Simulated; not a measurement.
# H-CC-Cl chair monolayer in a perpendicular field

Aim: how the H-CC-Cl chair monolayer screens a field along its normal, and what the field does to its bands. A positive field points along +c.

Calculated with an electronic-structure code; plane-wave DFT, PBE-D3(BJ), built-in PAW.

### Step 1. Starting point

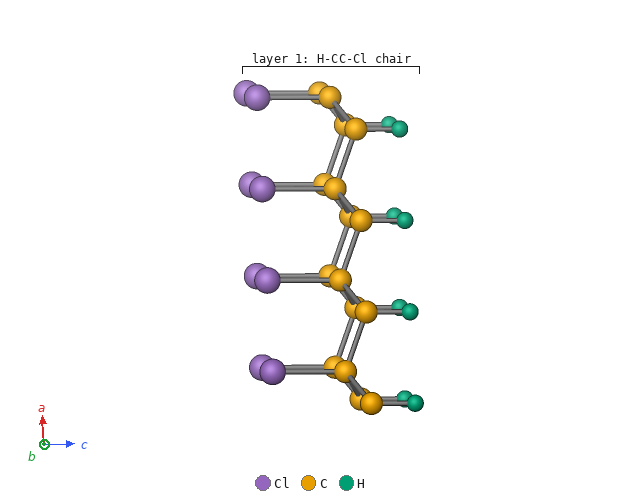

Start, viewed from the side, with the c axis across the page; chlorine purple, carbon orange, hydrogen teal. 4×2×1 cells are drawn.

The cell holds 4 atoms: 1 Cl, 2 C and 1 H. Its edges and angles: a = 2.508 Å, b = 2.508 Å, c = 37.757 Å, α = 90.0°, β = 90.0°, γ = 120.0°. Vacuum lies along c.

### Step 2. Relaxing the slab

The starting cell is a guess, so the in-plane lattice and the atoms are relaxed first, with the slab cut off from its images along the normal.

The input, input.yaml:

```yaml
crystal:
  lattice:
    - [2.508, 0.0, 0.0]
    - [-1.254, 2.1719917127, 0.0]
    - [0.0, 0.0, 37.7566666646]
  atoms:
    - { symbol: Cl, position: [0.6666666667, 0.3333333333, 0.455548689] }
    - { symbol: C, position: [0.6666666667, 0.3333333333, 0.5026926812] }
    - { symbol: C, position: [0.3333333333, 0.6666666667, 0.5161119449] }
    - { symbol: H, position: [0.3333333333, 0.6666666667, 0.544451311] }
  periodic: [true, true, false]
kpoints:
  mp_grid: { grid: [18, 18, 1] }
hamiltonian:
  xc: pbe
  dispersion: d3bj
scf:
  occupations: { method: fermi_dirac, width: 0.05 }
  convergence: { dr2_threshold: 1.0e-09 }
relax:
  f_tol: 0.004
  max_steps: 90
  cell: {}
output:
  write_potential: true
  write_density: true
  volumetric_format: npy
```

The run is started by

```
dft run input.yaml --threads 2 --pin off --max-ram 3072MiB --backend cpu --events-out ev --progress --plain --runs-dir out
```

Numbers of over 12 decimals in the logs are rounded to 6 here.

The program printed:

```text
Warning: relax.cell: scf.convergence.dr2_threshold = 1e-9 eV is looser than the 2.24214562447e-10 eV advised for a relaxation that steers and ends on the stress (1e-10 eV for each atom of the cell: 4, times the square of relax.cell.stress_2d_tol = 0.05 N/m over 13.4 Å (the atoms' height at the walk's start and 5 Å past either face), 3.743e-2 GPa, over a crystal's default 0.05). What an SCF threshold leaves in a stress goes as its square root, and in the free energy as the threshold itself, and one threshold admits the most on a small cell: [figures from the program's tests cut] Set scf.convergence.dr2_threshold to 2.24214562447e-10 eV or tighter. [rest of the remark cut]
Engine: dft, aarch64-unknown-linux-gnu
Pseudopotentials: kind: paw
Pseudopotential: Cl, paw, valence charge 7, recommended cutoff 420 eV (normal), Cl.paw
Pseudopotential: C, paw, valence charge 4, recommended cutoff 420 eV (normal), C.paw
Pseudopotential: H, paw, valence charge 1, recommended cutoff 420 eV (normal), H.paw
Functional definition: PBE
  parameter kappa = 0.804
  parameter beta = 0.066725
  exchange = pbe_x(kappa = kappa, mu = beta*pi^2/3)
  correlation = pbe_c(beta = beta)
Crystal: 4 atoms, lattice volume = 205.674 Å³
Basis set: ecut = 420 eV, 4021 PW (Γ), exchange–correlation on 36×36×512 points (8 copies of the dense FFT grid, shifted against one another)
Bands: 12, of which v1, the nominal top of the filled ones, is band 8 counted from 1 (7 counted from 0)
Symmetry: 6 space group operations
Space group: P3m1 (ITA 156), of the structure as read, at distance tolerance 5.9e-5 Å
k-points: 37 of 324 (time reversal used)
Non-local potential: Cl, projectors of the file, l = 0: 2, l = 1: 2, l = 2: 2
Non-local potential: C, projectors of the file, l = 0: 2, l = 1: 2, l = 2: 1
Non-local potential: H, projectors of the file, l = 0: 2, l = 1: 1
PAW form: soft (Blöchl's): semilocal exchange-correlation on the pseudo side does not see the compensation charge
PAW one-centre angular grid: Cl, 110 points (default); XC on 64 Gauss nodes
PAW one-centre angular grid: C, 110 points (default); XC on 64 Gauss nodes
PAW one-centre angular grid: H, 110 points (default); XC on 64 Gauss nodes
Initial density: superposition of atomic densities (neutral atoms: chi_scale 0, normalization atom), corrected by the library's trained network
Initial wavefunctions: pseudopotential atomic-orbital guess
Functional: x = pbe(κ = 0.804, μ = 0.219515), c = pbe(β = 0.066725)
SCF iter   1: F=—  HF=-1595.149903 eV  |F-HF|=—  |Δ(HF+E_count)|=         —  Δρ=8.93e-3  dr2=7.13e-1  ethr=1.77e-3  ⟨swp⟩=12.8  Hψ=4945  notcnv=0
preconditioner: auto → LDOS  [insulator: Δε(μ)=0.163 eV  Ē_g=13.735 eV  σ=0.050 eV  W_gap=0.64  n_scr=20 (ndim 8)  ℏωp=10.4 eV  f_vac=0.809  D(μ)=0.64/eV (n_scr^D=8)  ε∞_Penn≈1.6  β→1.0]
SCF iter   2: F=—  HF=-1595.051307 eV  |F-HF|=—  |Δ(HF+E_count)|=   9.86e-2  Δρ=5.27e-3  dr2=1.17e-1  ethr=1.77e-3  ⟨swp⟩=4.3  Hψ=1407  notcnv=0
SCF iter   3: F=—  HF=-1595.035847 eV  |F-HF|=—  |Δ(HF+E_count)|=   1.55e-2  Δρ=2.94e-3  dr2=8.59e-2  ethr=7.31e-4  ⟨swp⟩=4.2  Hψ=1286  notcnv=0
SCF iter   4: F=—  HF=-1595.025399 eV  |F-HF|=—  |Δ(HF+E_count)|=   1.04e-2  Δρ=1.13e-3  dr2=1.99e-2  ethr=5.37e-4  ⟨swp⟩=3.1  Hψ=852  notcnv=0
SCF iter   5: F=—  HF=-1595.023752 eV  |F-HF|=—  |Δ(HF+E_count)|=   1.65e-3  Δρ=2.34e-4  dr2=2.15e-3  ethr=1.25e-4  ⟨swp⟩=4.4  Hψ=1033  notcnv=0  defer=1
SCF iter   6: F=—  HF=-1595.023645 eV  |F-HF|=—  |Δ(HF+E_count)|=   1.08e-4  Δρ=9.98e-5  dr2=1.64e-4  ethr=1.34e-5  ⟨swp⟩=3.1  Hψ=819  notcnv=0  defer=1
SCF iter   7: F=—  HF=-1595.023647 eV  |F-HF|=—  |Δ(HF+E_count)|=   2.16e-6  Δρ=5.13e-5  dr2=2.49e-5  ethr=1.03e-6  ⟨swp⟩=3.4  Hψ=1007  notcnv=0
SCF iter   8: F=—  HF=-1595.023635 eV  |F-HF|=—  |Δ(HF+E_count)|=   1.20e-5  Δρ=2.96e-5  dr2=2.57e-6  ethr=1.55e-7  ⟨swp⟩=2.8  Hψ=832  notcnv=0
SCF iter   9: F=—  HF=-1595.023636 eV  |F-HF|=—  |Δ(HF+E_count)|=   1.38e-6  Δρ=1.01e-5  dr2=3.54e-7  ethr=1.60e-8  ⟨swp⟩=3.4  Hψ=991  notcnv=0
SCF iter  10: F=—  HF=-1595.023655 eV  |F-HF|=—  |Δ(HF+E_count)|=   1.93e-5  Δρ=2.52e-6  dr2=5.39e-8  ethr=2.21e-9  ⟨swp⟩=2.9  Hψ=837  notcnv=0
SCF iter  11: F=—  HF=-1595.023655 eV  |F-HF|=—  |Δ(HF+E_count)|=   4.47e-8  Δρ=1.01e-6  dr2=9.14e-9  ethr=3.37e-10  ⟨swp⟩=3.2  Hψ=853  notcnv=0
SCF iter  12: F=-1595.023655 eV  HF=-1595.023655 eV  |F-HF|=5.07e-10  |Δ(HF+E_count)|=   6.02e-9  Δρ=1.87e-7  dr2=2.53e-10  ethr=6.25e-12  ⟨swp⟩=10.1  Hψ=3875  notcnv=0
SCF 1 converged in 12 iterations: F = -1595.023655 eV  dr2 = 2.53e-10
  greatest PAW one-centre occupation: 0.922 electrons in one spin orbital (limit 2), on the Cl atom at site 0 (counted from 0), in its partial waves of l = 0
relax step   1: F+E_penalty+E_count = -1595.02365544 eV  Δ(F+E_penalty+E_count) = +0.000e0 eV  max|allowed force component| = 2.581e0 eV/Å  Δτ_max = 0.0000 Å  P = +28.756 N/m  Ω = 205.674 Å³  fix = [c, alpha, beta]  reactions: c +0.000 N/m  (12 SCF iters, accepted)
Crystal: 4 atoms, lattice volume = 226.210 Å³
Basis set: ecut = 420 eV, 4537 PW (Γ), exchange–correlation on 36×36×512 points (8 copies of the dense FFT grid, shifted against one another)
Initial density: handed on by an earlier stage of this run
Initial wavefunctions: those handed on with the density
SCF iter   1: F=—  HF=-1595.808001 eV  |F-HF|=—  |Δ(HF+E_count)|=         —  Δρ=8.60e-3  dr2=7.13e-1  ethr=3.10e-3  ⟨swp⟩=9.9  Hψ=3824  notcnv=0
preconditioner: auto → LDOS  [insulator: Δε(μ)=0.279 eV  Ē_g=13.767 eV  σ=0.050 eV  W_gap=0.88  n_scr=20 (ndim 8)  ℏωp=9.9 eV  f_vac=0.809  D(μ)=0.04/eV (n_scr^D=2)  ε∞_Penn≈1.5  β→1.0]
SCF iter   2: F=—  HF=-1596.149584 eV  |F-HF|=—  |Δ(HF+E_count)|=   3.42e-1  Δρ=1.61e-2  dr2=6.85e0  ethr=3.10e-3  ⟨swp⟩=5.4  Hψ=1603  notcnv=0  defer=1  recentre
SCF iter   3: F=—  HF=-1595.726846 eV  |F-HF|=—  |Δ(HF+E_count)|=   4.23e-1  Δρ=4.03e-3  dr2=2.33e-1  ethr=3.10e-3  ⟨swp⟩=4.2  Hψ=1313  notcnv=0
SCF iter   4: F=—  HF=-1595.703266 eV  |F-HF|=—  |Δ(HF+E_count)|=   2.36e-2  Δρ=6.53e-4  dr2=4.77e-3  ethr=1.46e-3  ⟨swp⟩=2.6  Hψ=985  notcnv=0
SCF iter   5: F=—  HF=-1595.702897 eV  |F-HF|=—  |Δ(HF+E_count)|=   3.69e-4  Δρ=2.71e-4  dr2=7.26e-4  ethr=2.98e-5  ⟨swp⟩=3.5  Hψ=1102  notcnv=0
SCF iter   6: F=—  HF=-1595.702833 eV  |F-HF|=—  |Δ(HF+E_count)|=   6.38e-5  Δρ=1.16e-4  dr2=4.11e-4  ethr=4.54e-6  ⟨swp⟩=3.4  Hψ=895  notcnv=0
SCF iter   7: F=—  HF=-1595.702821 eV  |F-HF|=—  |Δ(HF+E_count)|=   1.18e-5  Δρ=8.57e-5  dr2=3.04e-4  ethr=2.57e-6  ⟨swp⟩=1.6  Hψ=549  notcnv=0
[...]
relax step   9: F+E_penalty+E_count = -1595.95053110 eV  Δ(F+E_penalty+E_count) = -6.886e-4 eV  max|allowed force component| = 3.019e-3 eV/Å  Δτ_max = 0.0005 Å  P = +0.160 N/m  Ω = 246.627 Å³  energy of the carried Pulay correction = -5.266e-4 eV  fix = [c, alpha, beta]  reactions: c +0.000 N/m  (7 SCF iters, accepted)
relax step  10: F+E_penalty+E_count = -1595.95030562 eV  Δ(F+E_penalty+E_count) = +2.255e-4 eV  max|allowed force component| = 1.145e-1 eV/Å  Δτ_max = 0.0016 Å  P = -0.024 N/m  Ω = 246.966 Å³  energy of the carried Pulay correction = -6.580e-4 eV  fix = [c, alpha, beta]  (7 SCF iters, rejected (line search))
relax step  11: F+E_penalty+E_count = -1595.95049940 eV  Δ(F+E_penalty+E_count) = +3.170e-5 eV  max|allowed force component| = 3.877e-4 eV/Å  Δτ_max = 0.0001 Å  P = +0.074 N/m  Ω = 246.792 Å³  energy of the carried Pulay correction = -5.905e-4 eV  fix = [c, alpha, beta]  reactions: c +0.000 N/m  (7 SCF iters, accepted)
relax step  12: F+E_penalty+E_count = -1595.95045296 eV  Δ(F+E_penalty+E_count) = +4.644e-5 eV  max|allowed force component| = 8.683e-5 eV/Å  Δτ_max = 0.0000 Å  P = +0.000 N/m  Ω = 246.934 Å³  energy of the carried Pulay correction = -6.456e-4 eV  fix = [c, alpha, beta]  reactions: c +0.000 N/m  (6 SCF iters, accepted)
iter 1 solved again at ethr=1.24e-6 eV; its pass at ethr=3.10e-3 eV (dr2=1.98e-4 eV) is discarded
SCF iter   1: F=—  HF=-1595.950638 eV  |F-HF|=—  |Δ(HF+E_count)|=         —  Δρ=3.31e-5  dr2=1.37e-7  ethr=1.24e-6  ⟨swp⟩=4.4  Hψ=6139  notcnv=0
eigensolver tolerance schedule: the retry pair's looser diagonalisation over-reported the residual by 1442.81 of it (diagonalisation noise at 1.36 of the residual, at the tolerance the schedule requests for it); recorded, not acted on — ethr = c·dr2/N_el stays at c = 1.0e-1
preconditioner: auto → Resta (q_TF=auto, 1.729 Å⁻¹)  ε∞=1.5  [insulator: Δε(μ)=0.414 eV  Ē_g=12.844 eV  σ=0.050 eV  W_gap=0.97  n_scr=20 (ndim 8)  ℏωp=9.5 eV  f_vac=0.824  D(μ)=0.01/eV (n_scr^D=0)  ε∞_Penn≈1.5  vacuum switching on, ρ_ref=1.2e-2 e/Å³]
SCF iter   2: F=—  HF=-1595.950936 eV  |F-HF|=—  |Δ(HF+E_count)|=   2.98e-4  Δρ=1.65e-5  dr2=3.17e-8  ethr=8.58e-10  ⟨swp⟩=4.5  Hψ=1242  notcnv=0
SCF iter   3: F=—  HF=-1595.951068 eV  |F-HF|=—  |Δ(HF+E_count)|=   1.32e-4  Δρ=3.19e-6  dr2=2.09e-8  ethr=1.98e-10  ⟨swp⟩=3.8  Hψ=1073  notcnv=0
SCF iter   4: F=—  HF=-1595.951076 eV  |F-HF|=—  |Δ(HF+E_count)|=   8.59e-6  Δρ=1.44e-6  dr2=1.34e-8  ethr=1.31e-10  ⟨swp⟩=2.6  Hψ=661  notcnv=0
SCF iter   5: F=—  HF=-1595.951079 eV  |F-HF|=—  |Δ(HF+E_count)|=   2.36e-6  Δρ=7.08e-7  dr2=2.35e-9  ethr=8.38e-11  ⟨swp⟩=2.3  Hψ=580  notcnv=0
iter 6 met the thresholds in force, and the SCF goes on: an eigenvalue changes by 4.84 meV, over its tolerance of 1.12 meV (output.eigenvalues, Limitations)
SCF iter   6: F=-1595.951080 eV  HF=-1595.951080 eV  |F-HF|=1.68e-7  |Δ(HF+E_count)|=   1.18e-6  Δρ=4.70e-7  dr2=7.04e-10  ethr=6.25e-12  ⟨swp⟩=16.8  Hψ=4044  notcnv=0
iter 7 met the thresholds in force, and the SCF goes on: an eigenvalue changes by 4.27 meV, over its tolerance of 1.01 meV (output.eigenvalues, Limitations)
SCF iter   7: F=-1595.951080 eV  HF=-1595.951080 eV  |F-HF|=2.01e-8  |Δ(HF+E_count)|=   1.49e-7  Δρ=5.20e-8  dr2=8.36e-12  ethr=4.40e-12  ⟨swp⟩=9.2  Hψ=3366  notcnv=0
Mixer restart at iter 7: flushing history
SCF iter   8: F=-1595.951080 eV  HF=-1595.951080 eV  |F-HF|=8.91e-11  |Δ(HF+E_count)|=   2.02e-8  Δρ=7.33e-8  dr2=8.33e-11  ethr=1.00e-12  ⟨swp⟩=7.6  Hψ=3001  notcnv=0
SCF 13 converged in 8 iterations: F = -1595.951080 eV  dr2 = 8.33e-11
relax step  13: F+E_penalty+E_count = -1595.95108012 eV  Δ(F+E_penalty+E_count) = -6.272e-4 eV  max|allowed force component| = 1.695e-4 eV/Å  Δτ_max = 0.0000 Å  P = +0.003 N/m  Ω = 246.934 Å³  fix = [c, alpha, beta]  reactions: c +0.000 N/m  stress off target by 3.39e-3 N/m on what of the cell is left free  SCF on the basis re-selected at this cell (its energy is not comparable with the rows above)  (8 SCF iters)
basis re-selected at this cell: Δ(F+E_penalty+E_count) = -6.272e-4 eV, ΔP = +0.003 N/m vs the last step (what re-selecting the basis moved, of the pressure what is left beyond the Pulay correction that the steps carried, after the strain that the cell walked since its last selection, with what the two solves' SCF thresholds leave and, on support functions, any second-order correction that the steps lacked; it is no m [...]
WARN: The output density's exchange-correlation potential varies sharply where the density is thin. Do not read a vacuum level from v_tot or v_xc, or from such a field of the output density. On a cell that repeats whose density bears no net charge and no dipole along the vacuum's axis use v_es (v_loc + v_h of the components); under efield.dipole_correction with no amplitude use v_es + v_field, which holds any externa [...]
SCF converged after 8 iterations
an eigenvalue changed by more than its tolerance at an iteration that met the thresholds in force, so the SCF went on 2 times, its first undamped step at iteration 7: the last check found none over its tolerance
Free energy (F): -1595.951080 eV
Harris-Foulkes:  -1595.951080 eV  (|F-HF|=8.91e-11)
Internal energy: -1595.950878 eV  (E = F + TS)
E sigma→0 (E₀):  -1595.950979 eV
Entropy (-TS):   -0.000202 eV (-0.051 meV/atom)
Fermi energy:    -2.188767 eV
--- Per-component energies (eV) ---
  E_band       = -186.262804
  E_kinetic    = 353.819271
  E_local      = -28865.483857  (includes V_loc(G=0)·N_el)
  E_nonlocal   = 82.761829
  E_hartree    = 14252.419119
  E_xc         = -211.931628
  E_vxc        = -252.486613  (∫ρ·V_xc dr)
  E_paw        = -857.402458  (= ΣΔE_a)
  E_vpaw       = -9.710602  (= ΣTr[D̂ρ^β])
  E_aug_tail   = -0.001281  (compensation charges beyond the density's cutoff)
  E_ewald      = 13650.325604
  E_disp       = -0.457477  (pairwise vdW)
  E_smearing   = -0.000202  (= −TS)
  E_closure    = -0.000000  (closes the sum)
  Σ components = -1595.951080   (vs F -1595.951080, Δ=0.00e0)
--- Forces (eV/Å), atoms counted from 1 ---
  atom   1  Cl    -0.00000000     0.00000000    -0.00004391
  atom   2  C      0.00000000     0.00000000    -0.00000968
  atom   3  C      0.00000000    -0.00000000     0.00017110
  atom   4  H      0.00000000     0.00000000    -0.00011123
  max |Σ_I F_I| component: 6.29e-6 eV/Å
--- 2D stress c σ (N/m, compression-positive) ---
        0.003391       0.000000       0.000000
        0.000000       0.003391      -0.000000
        0.000000      -0.000000       0.000000
  P = ½ c Tr σ = 0.0034 N/m
--- Band table (eV; the first three rows and the last of 37) ---
  k-point 0: bands = [... 4 lower, -6.7196, -6.7196, -2.4086, -2.4086, -1.9995, -0.9543, -0.5513, -0.0847]
  k-point 1: bands = [... 4 lower, -7.0452, -6.8318, -2.7012, -2.4594, -1.9251, -0.8727, -0.4735, -0.0157]
  k-point 2: bands = [... 4 lower, -7.8612, -7.1313, -3.4469, -2.6100, -1.7048, -0.6335, -0.2801, 0.1640]
  k-point 36: bands = [... 4 lower, -10.5038, -9.1071, -7.8451, -7.2796, 1.2114, 2.2452, 4.0469, 5.4610]
  the weakly bound empty levels are not read free of the cell's end (no_gap_told)
--- Relaxed structure (11 steps of the walk, 10 accepted, 2 SCFs on fresh bases) ---
  F+E_penalty+E_count = -1595.95108012 eV   max|allowed force component| = 1.695e-4 eV/Å   (the final SCF, on the basis selected at the relaxed cell)
  cell:  # Å, volume = 246.9341 Å³
    - [2.748074, 0, 0]
    - [-1.374037, 2.379902, 0]
    - [0, 0, 37.7566666646]
  atoms:
    - { symbol: Cl, position: [0.666667, 0.333333, 0.456209] }
    - { symbol: C, position: [0.666667, 0.333333, 0.502838] }
    - { symbol: C, position: [0.333333, 0.666667, 0.515250] }
    - { symbol: H, position: [0.333333, 0.666667, 0.544508] }
```

Run time: 59 s. Hardware: 2 threads of Arm Neoverse V2, shared host; peak memory 0.49 GiB.

Step by step:

```
step  energy less that of the first step (eV)  largest force component (eV/Å)  volume (Å³)
   1                                   0.0000                          2.5806       205.67
   2                                  -0.6792                          1.1906       226.21
   3                                  -0.8700                          0.6225       241.01
   4                                  -0.8811                          0.4179       244.91
   5                                  -0.8848                          0.0773       245.32
   6                                  -0.8850                          0.0090       245.24
   7                                  -0.8850                          0.0015       245.24
  8*                                  -0.9262                          0.0207       245.24
   9                                  -0.9269                          0.0030       246.63
  10                                  -0.9267                          0.1145       246.97
  11                                  -0.9268                          0.0004       246.79
  12                                  -0.9268                          0.0001       246.93
 13*                                  -0.9274                          0.0002       246.93
```

Relaxation steps marked * repeat the geometry before them on a plane-wave basis chosen anew for their cell, so energy and pressure can jump there. Relaxation step 10 was tried and not accepted.

Forces are held to the 6 operations that the run works with; a distortion that breaks them can't arise in this run.

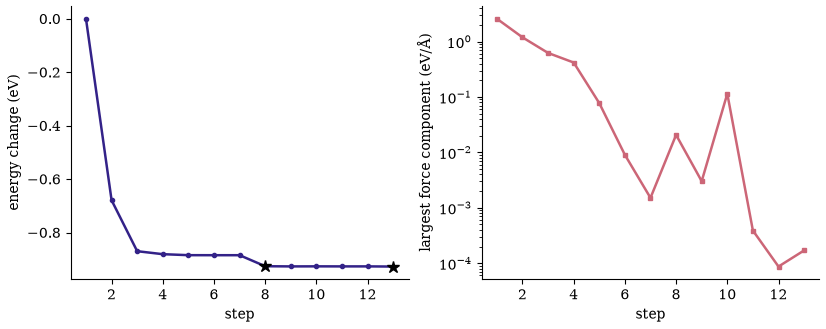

Energy and largest force along the relaxation. Stars mark steps on a basis chosen anew.

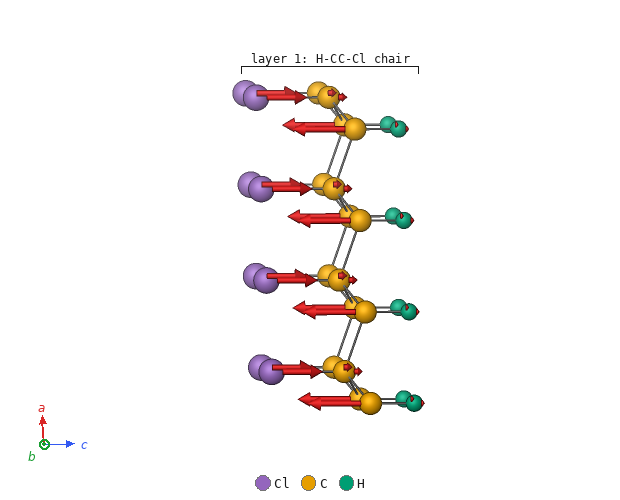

Displacements in the relaxation, exaggerated, measured against the changing cell; the longest in the cell stands for 0.03 Å. 4×2×1 cells are drawn.

```
cell as run  before  after  change
      a (Å)   2.508  2.748  +9.6 %
      b (Å)   2.508  2.748  +9.6 %
```

The atoms that moved most (Å, along periodic axes as changes of fractional coordinates times the final cell, across vacuum about the mean position):

```
atom     dx     dy      dz  length
  C3  0.000  0.000  -0.033   0.033
 Cl1  0.000  0.000   0.025   0.025
  C2  0.000  0.000   0.005   0.005
```

The relaxed structure:

```xyz
4
Lattice="2.7481 0.0000 0.0000 -1.3740 2.3799 0.0000 0.0000 0.0000 37.7567" Properties=species:S:1:pos:R:3
Cl    1.3740    0.7933   17.2249
C     1.3740    0.7933   18.9855
C     0.0000    1.5866   19.4541
H     0.0000    1.5866   20.5588
```

This step gave:

* energy at zero smearing: -1595.9510 eV

The lattice constant a goes from 2.508 to 2.748 Å.

(Continued in part 2 of 2.)

[Logs are printed without paths, hosts, clocks, repeated set-up lines and the standing remarks that a program may print on its own settings, such as how far it seeks lower states.]

[Hosts, paths, dates, database ids (printed as entryN), source tags and the programs' standing remarks are cut or masked in the printed files.]

[Maps of the electrostatic potential energy from the program leave out the sawtooth potential of an applied field or a dipole correction, so their vacuum need not be flat; planar profiles and work functions include it.]
